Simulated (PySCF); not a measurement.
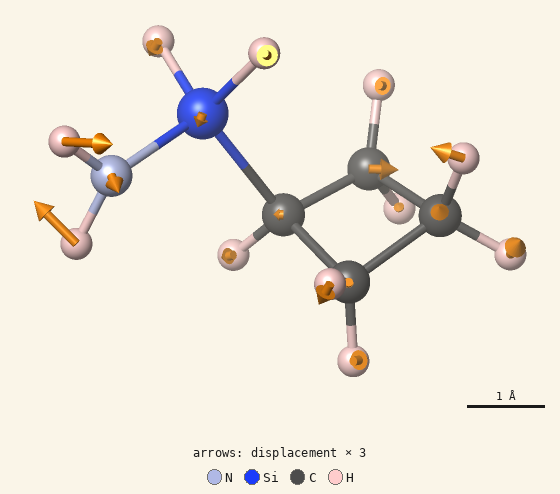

A relaxation of C₄H₁₁NSi. The starting structure is drawn; orange arrows show the displacements, 3 times their true length. The two geometries are superimposed by the best rigid fit.

A ball-and-stick model, seen at a tilt.

The start comes from GFN2-xTB. Its atoms were then displaced at random by about 0.03 Å.

These are results of PBE0-D3(BJ)/def2-SVP geometry optimisation, gas phase (PySCF), not measurements. 

Atoms of which element are displaced furthest, and by how much?

Answer. Hydrogen: up to 0.29 Å, against 0.13 Å for carbon.

What did the optimiser do to the structure, and how much energy did it gain?

Answer. The energy falls by 78.5 kJ/mol in 11 geometry steps. An H atom moves most after the best rigid fit: 0.29 Å. Largest moves by element: H 0.29 Å, C 0.13 Å, N 0.10 Å, Si 0.07 Å. Among the contacts that change: C–C 1.405 → 1.551 Å, C–H 1.185 → 1.101 Å, C–Si 1.940 → 1.880 Å, C–H 1.058 → 1.104 Å. Bond angles that change, for instance: C–C–H 102.2° → 112.2°, C–C–H 123.8° → 118.1°, Si–N–H 124.3° → 118.8°. The run took 96 s on 1 thread of Arm Neoverse V1, on a shared host.
